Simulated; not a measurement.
```xyz
4
charge 0, multiplicity 1
Cl   -1.5483   -1.1339   -3.4025
Al    0.1281   -0.3286   -2.4962
Cl    1.2345   -1.4672   -1.1698
Cl    0.6981    1.6153   -2.9164
```

Describe the molecule in this file.

It has 4 atoms: 1 aluminium and 3 chlorine (AlCl₃). This geometry has D3h symmetry. All atoms lie on one plane. Coordination: 1 Al trigonal planar.

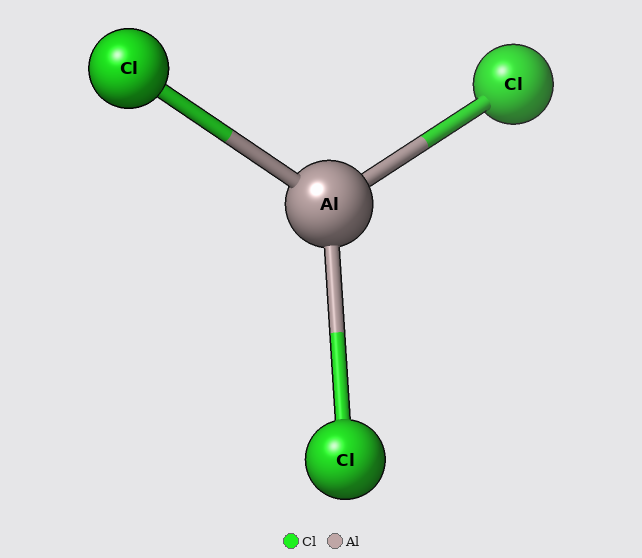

Figure made from data computed with an electronic-structure code.

Cost: the CCSD(T)/def2-TZVPPD run behind this (4 atoms in its input) took 23 s of wall time on 5 threads of AMD EPYC 7R13. The host was shared with other jobs. The program was a development build.
